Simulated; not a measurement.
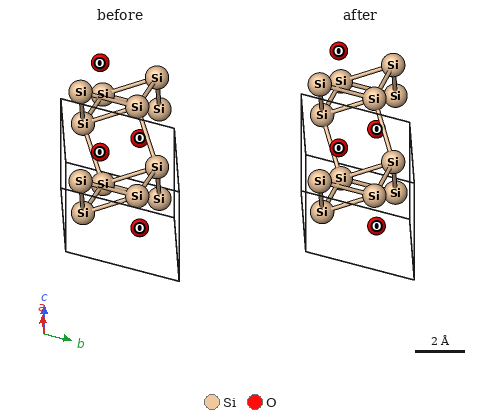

The structure of solid Si₃O (built on the Ni3Sn (D0_19)_194 type) before (left) and after (right) a relaxation, at one scale.

Style: ball-and-stick. Shown: the cell of the calculation, repeated 1 × 1 × 2 with one cell outlined, from a free direction.

Case: Ni3Sn (D0_19) type (P6_3/mmc, No. 194).

Theory: DFT PBE, scalar-relativistic, plane waves, PAW. Set-up: plane-wave cutoff 420 eV; k-point mesh 12 × 12 × 10; occupations gaussian; smearing width 0.1 eV; no spin polarisation; cell and atoms relaxed; force threshold 0.01 eV/Å; at most 80 steps.

Describe what moved and what it gained.

Answer. The largest moves relative to the cell, 0.013 Å, are those of Si atoms. O stays in place. Cell: a = b 5.341 → 5.110 Å (−4.3 %), c 4.287 → 4.648 Å (+8.4 %). Volume −0.8 %. Some distances before and after: Si–Si 2.676 → 2.538 Å, Si–Si 2.642 → 2.747 Å, Si–Si 2.665 → 2.572 Å. The space group stays P6_3/mmc (No. 194). After 8 accepted moves (12 points after the start) the energy has fallen by 0.340 eV per cell of the calculation. The largest force component goes from 0.52 to 0.00021 eV/Å. Pressure: −1.24 GPa at the start and 0.00 GPa at the end. The line search rejected the trial step at point 4 of the run, counted from 0. The SCF was repeated 3 times at an unchanged geometry on a basis and grid sized afresh for the cell, which shifted the energy by 13.1 meV per cell of the calculation at most. The run took 3.7 min on 1 thread of Intel(R) Xeon(R) Platinum 8375C CPU @ 2.90GHz (Ice Lake) (shared host), peak memory 0.59 GiB.
